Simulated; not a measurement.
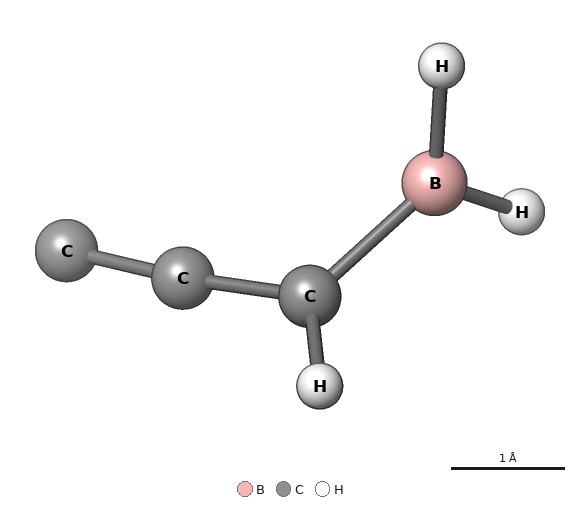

Ball-and-stick drawing of a structure. Every bond is drawn as one stick, whatever its order.

The computed structure is the end point of a PBE0-D4/def2-TZVP optimisation. No frequency run is at hand to confirm it as a minimum.

What does the picture show?

Formula C3H3B. The point group is Cs. Coordination: 1 B trigonal planar; 1 C linear; 1 C trigonal planar.

The PBE0-D4/def2-TZVP run behind this (7 atoms in its input) took 36 s of wall time on 2 threads of Arm Neoverse V1. The host was shared, and the program was a development build.
